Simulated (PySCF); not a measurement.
C5H13NOSi2 (SMILES [H]/N=C/C(=C\[SiH2][SiH3])COC)

```json
{"atom": "C", "x (Å)": "-3.6255", "y (Å)": "-1.0449", "z (Å)": "-0.6079"}
{"atom": "O", "x (Å)": "-2.2726", "y (Å)": "-1.0180", "z (Å)": "-0.2406"}
{"atom": "C", "x (Å)": "-1.7538", "y (Å)": "0.2893", "z (Å)": "-0.1902"}
{"atom": "C", "x (Å)": "-0.3046", "y (Å)": "0.2875", "z (Å)": "0.2143"}
{"atom": "C", "x (Å)": "0.3221", "y (Å)": "1.5968", "z (Å)": "0.2705"}
{"atom": "N", "x (Å)": "-0.3287", "y (Å)": "2.6474", "z (Å)": "0.0192"}
{"atom": "C", "x (Å)": "0.3681", "y (Å)": "-0.8331", "z (Å)": "0.5048"}
{"atom": "Si", "x (Å)": "2.1750", "y (Å)": "-0.9696", "z (Å)": "1.0166"}
{"atom": "Si", "x (Å)": "3.5938", "y (Å)": "-0.1770", "z (Å)": "-0.6323"}
{"atom": "H", "x (Å)": "-4.2437", "y (Å)": "-0.4867", "z (Å)": "0.1070"}
{"atom": "H", "x (Å)": "-3.9289", "y (Å)": "-2.0904", "z (Å)": "-0.6104"}
{"atom": "H", "x (Å)": "-3.7762", "y (Å)": "-0.6182", "z (Å)": "-1.6079"}
{"atom": "H", "x (Å)": "-2.3189", "y (Å)": "0.9040", "z (Å)": "0.5291"}
{"atom": "H", "x (Å)": "-1.8469", "y (Å)": "0.7822", "z (Å)": "-1.1714"}
{"atom": "H", "x (Å)": "1.3887", "y (Å)": "1.5753", "z (Å)": "0.5447"}
{"atom": "H", "x (Å)": "0.1978", "y (Å)": "3.5150", "z (Å)": "0.0817"}
{"atom": "H", "x (Å)": "-0.1959", "y (Å)": "-1.7525", "z (Å)": "0.4222"}
{"atom": "H", "x (Å)": "2.3868", "y (Å)": "-2.3920", "z (Å)": "1.3213"}
{"atom": "H", "x (Å)": "2.3451", "y (Å)": "-0.2645", "z (Å)": "2.2980"}
{"atom": "H", "x (Å)": "2.8751", "y (Å)": "0.1906", "z (Å)": "-1.8563"}
{"atom": "H", "x (Å)": "4.6203", "y (Å)": "-1.1494", "z (Å)": "-1.0134"}
{"atom": "H", "x (Å)": "4.3127", "y (Å)": "1.0279", "z (Å)": "-0.2016"}
```

Geometry: GFN2-xTB.

The calculation used PBE0/pcSseg-1, SCF density, gas phase, non-relativistic (PySCF).

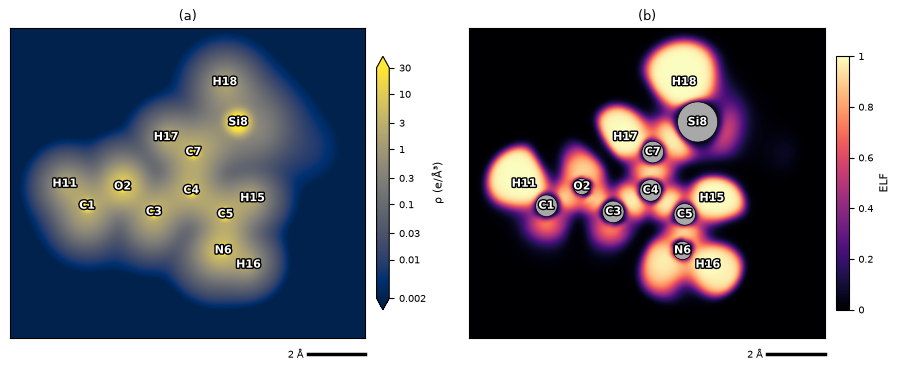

Figure 1. (a) total electron density; (b) electron localisation function on the plane of atoms O2, C1 and H11. Grey discs cover the atomic cores in the ELF map.

> Read the bonding off the picture.

Atoms in the plane: C, O, N, Si and H. C–N (1.26 Å): ρ is about 2.8 e/Å³ halfway; the ELF peaks at about 0.90 between the atoms (a multiple bond). C–C (1.34 Å): the density is about 2.3 e/Å³ at the midpoint; the ELF peaks at about 0.90 between the atoms (a short, multiple covalent bond). C–O (1.40 Å): ρ is about 2.1 e/Å³ halfway, with its minimum of 1.8 e/Å³ about 0.5 Å from C; the ELF peaks at about 0.90 between the atoms; a polar covalent bond. C–Si (1.88 Å): ρ at the midpoint is about 0.92 e/Å³; the ELF peaks at about 0.95 between the atoms: a shared electron pair. N–H (1.02 Å): ρ at the midpoint is about 2.8 e/Å³; the ELF climbs to about 1 towards the hydrogen, as it does in any bond to H; a covalent bond by its length. The ELF also peaks beside N6 and O2, away from the bonds: lone-pair regions.

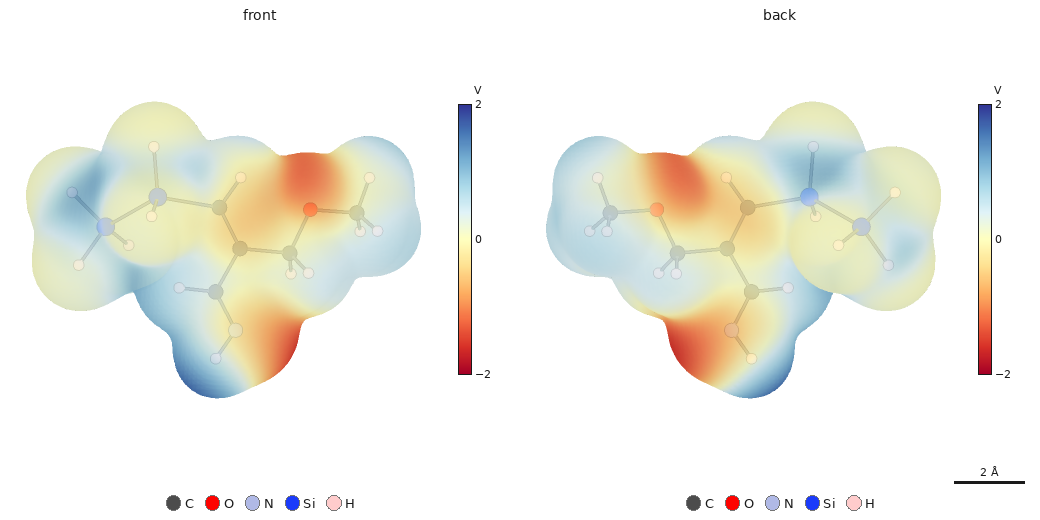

Figure 2. The electrostatic potential painted on the density surface at 0.002 e/bohr³, seen from the front and from behind; the colour scale runs from red (negative) to blue (positive).

> Describe the electrostatic potential map.

The most negative region (about −1.5 V) lies over N6, the most positive (about +1.6 V) over H16. N6 is a likely acceptor of a hydrogen bond.

> How polar is the molecule by this calculation?

Its dipole moment is 0.46 D.

The PBE0/pcSseg-1 NMR shielding run behind this (22 atoms in its input) needed 2 min on one thread of Arm Neoverse N1, with a peak memory of 1.1 GiB. The host was shared with other jobs.
